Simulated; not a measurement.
# Calculations on C2H8AlN

**1. Relaxation**

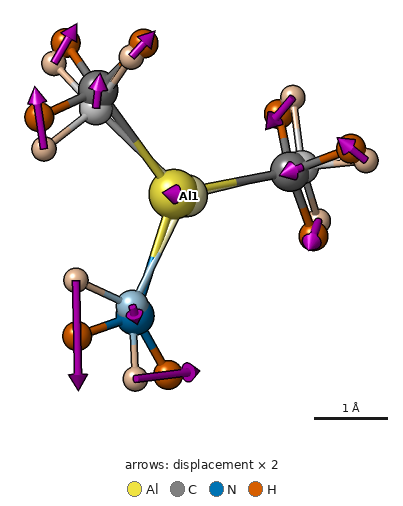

A relaxation of C2H8AlN. The starting structure is drawn faded, the final one solid; purple arrows show the displacements, 2 times their true length. The two geometries are superimposed by the best rigid fit.

Style: ball-and-stick. Shown at a tilt.

The run was meant to prepare an end point of a later path (reaction) calculation, from a guessed geometry; whether the relaxed structure still is that end point isn't judged here.

The calculation used UKS B3LYP-D4/6-31G*.

Input
```yaml
crystal:
  periodic: [false, false, false]
  atoms:
    - { symbol: Al, position_ang: [-0.064635, -0.186005, -0.145824] }
    - { symbol: C, position_ang: [0.407085, 1.010363, 1.340504] }
    - { symbol: "N", position_ang: [-0.019757, -1.716657, 0.736851] }
    - { symbol: H, position_ang: [0.22659, -1.362887, 1.660712] }
    - { symbol: C, position_ang: [-0.436008, 0.21773, -2.028044] }
    - { symbol: H, position_ang: [-0.405452, 1.695025, 1.621804] }
    - { symbol: H, position_ang: [1.271703, 1.656536, 1.130213] }
    - { symbol: H, position_ang: [0.659501, 0.435902, 2.237334] }
    - { symbol: H, position_ang: [-0.126795, -2.718697, 0.688429] }
    - { symbol: H, position_ang: [-0.882255, 1.217838, -2.107233] }
    - { symbol: H, position_ang: [-1.118685, -0.486732, -2.515218] }
    - { symbol: H, position_ang: [0.488809, 0.237384, -2.619628] }
magnetization:
  spin_polarized: true
basis:
  gaussian: { orbitals: "6-31G*" }
hamiltonian:
  xc: b3lyp
  dispersion: d4
relax:
  f_tol: 0.03
  max_steps: 50
```

Command:
```bash
dft run input.yaml --threads 2 --pin off --max-ram 3072MiB --backend cpu --events-out ev --progress --plain --runs-dir out
```

What did the optimiser do to the structure, and how much energy did it gain?

Answer. H4 moves most after the best rigid fit: 0.78 Å. By element the largest moves are H 0.78 Å, C 0.26 Å, Al 0.22 Å, N 0.17 Å. Among the contacts that change: Al1–N3 1.767 → 1.787 Å, N3–H4 1.019 → 1.013 Å, Al1–C5 1.961 → 1.967 Å. Bond angles that change, for instance: Al1–N3–H4 99.1° → 125.1°, Al1–N3–H9 146.5° → 125.0°, C2–Al1–N3 98.2° → 118.3°. The energy falls by 40.4 kJ/mol in 9 accepted moves (12 points after the start). The largest force component goes from 1 to 0.015 eV/Å. The line search rejected the trial steps at points 7, 9, 11 of the run, counted from 0. The forces were under the threshold at step 6 (counted from 0), but the run went on from there. Cost: 78 s on 2 threads of AMD EPYC 7571 (shared host), peak memory 0.24 GiB.

**2. Relaxation**

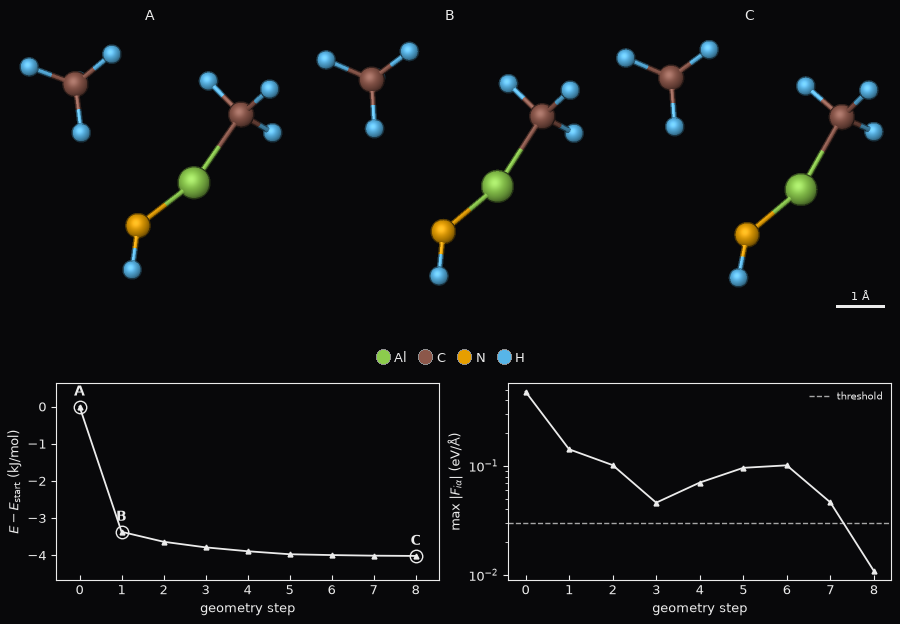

Frames of a relaxation of C2H8AlN, marked on the history of the run. The picture is a ball-and-stick view, seen at a tilt.

The run was meant to prepare an end point of a later path (reaction) calculation, from a guessed geometry; whether the relaxed structure still is that end point isn't judged here.

Computed with an electronic-structure code, UKS B3LYP-D4/6-31G*.

Input file:
```yaml
crystal:
  periodic: [false, false, false]
  atoms:
    - { symbol: Al, position_ang: [-0.266494, -1.260288, -0.747352] }
    - { symbol: C, position_ang: [0.419644, 0.940748, 1.574662] }
    - { symbol: "N", position_ang: [-0.052616, -2.212158, 0.600296] }
    - { symbol: H, position_ang: [0.333741, -0.140768, 1.584752] }
    - { symbol: C, position_ang: [-0.405819, 0.253386, -1.972005] }
    - { symbol: H, position_ang: [-0.553173, 1.397369, 1.363921] }
    - { symbol: H, position_ang: [1.144836, 1.261828, 0.818769] }
    - { symbol: H, position_ang: [0.763377, 1.286687, 2.554153] }
    - { symbol: H, position_ang: [-0.08406, -3.190708, 0.851619] }
    - { symbol: H, position_ang: [-0.625041, 1.167016, -1.410181] }
    - { symbol: H, position_ang: [-1.20676, 0.096205, -2.701624] }
    - { symbol: H, position_ang: [0.532463, 0.400483, -2.517111] }
magnetization:
  spin_polarized: true
basis:
  gaussian: { orbitals: "6-31G*" }
hamiltonian:
  xc: b3lyp
  dispersion: d4
relax:
  f_tol: 0.03
  max_steps: 50
```

Command:
```bash
dft run input.yaml --threads 2 --pin off --max-ram 3072MiB --backend cpu --events-out ev --progress --plain --runs-dir out
```

Q: Describe the path.

A: The energy falls by 4.02 kJ/mol in 8 geometry steps. Largest force component: 0.48 eV/Å at the start, 0.011 eV/Å at the end. The atom that moves furthest after the best rigid fit is N3 (0.27 Å). By element the largest moves are N 0.27 Å, H 0.22 Å, Al 0.21 Å, C 0.17 Å. Near-neighbour distances that change, for instance: C2–H4 1.085 → 1.094 Å, Al1–N3 1.664 → 1.655 Å. Among the angles between lasting bonds that change: Al1–N3–H9 138.7° → 144.6°, N3–Al1–C5 163.9° → 161.3°. From step 0 to 1: H9 moves most (0.20 Å), energy −3.37 kJ/mol. From step 1 to 8: Al and N atoms move most (0.11 Å), energy −0.65 kJ/mol.

Limits of the set-up: the start holds two separate molecules, 2.3 Å apart at their closest, whose relative position is a soft coordinate.

**3. Path**

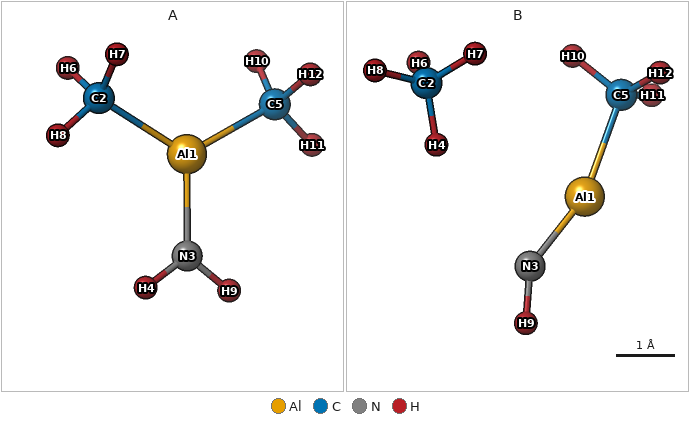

The two relaxed end points of a path for C2H8AlN. The picture is a ball-and-stick view, seen from a free direction.

Theory: UKS B3LYP-D4/6-31G*.

Run with 9 movable images; climbing image; force threshold 0.05 eV/Å; iteration limit 20.

Start:
```xyz
12

Al   -0.0113   -0.1659    0.0620
C     0.4739    1.2597    1.3268
N    -0.0961   -1.8443    0.6704
H     0.1035   -2.1290    1.6217
C    -0.4046    0.1536   -1.8382
H    -0.3515    1.9724    1.4581
H     1.3313    1.8431    0.9655
H     0.7339    0.8767    2.3210
H    -0.3422   -2.6527    0.1120
H    -1.0915    0.9998   -1.9735
H    -0.8545   -0.7174   -2.3308
H     0.5092    0.4038   -2.3953
```

End:
```xyz
12

Al   -0.3262   -1.3974   -0.9012
C     0.4578    1.0573    1.6669
N    -0.1664   -2.4129    0.3955
H     0.3574   -0.0311    1.7106
C    -0.3929    0.2280   -1.9795
H    -0.5144    1.5115    1.4517
H     1.1725    1.3353    0.8858
H     0.8204    1.4297    2.6290
H    -0.1933   -3.3759    0.6930
H    -0.5954    1.0853   -1.3292
H    -1.1815    0.1725   -2.7361
H     0.5622    0.3974   -2.4865
```

**What barrier does the band find between them, and by what path?**

Forward barrier 3.19 eV, backward barrier 0.80 eV, with image 6 at the top; the reaction energy is +2.39 eV. Breaking: Al1–C2 (1.97 → 2.21 at the top → 3.64 Å), N3–H4 (1.01 → 1.48 at the top → 2.77 Å). Forming: C2–H4 (3.42 → 1.33 at the top → 1.09 Å). The band converged in 15 iterations. The largest component of the band force went from 9 to 0.029 eV/Å. The climbing image converged on the top of the path. Its vibrational analysis gives one imaginary mode (1410i cm⁻¹), as a transition state must have.

Energies of the converged images:

```csv
image,path (Å),E (eV)
0,0.00,0.000
1,0.45,0.029
2,0.90,0.127
3,1.35,0.333
4,1.80,0.812
5,2.26,2.025
6,2.71,3.194
7,3.25,2.726
8,3.80,2.487
9,4.34,2.404
10,4.89,2.395
```

The geometry at the top of the path:

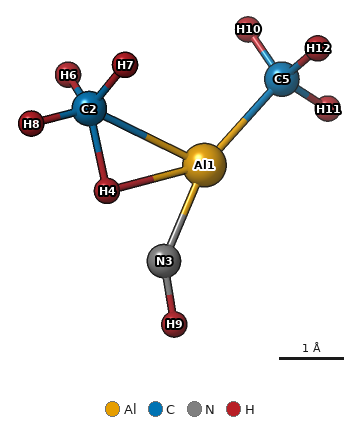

The run took 13 min on 2 threads of AMD EPYC 7571 (shared host), peak memory 0.24 GiB.
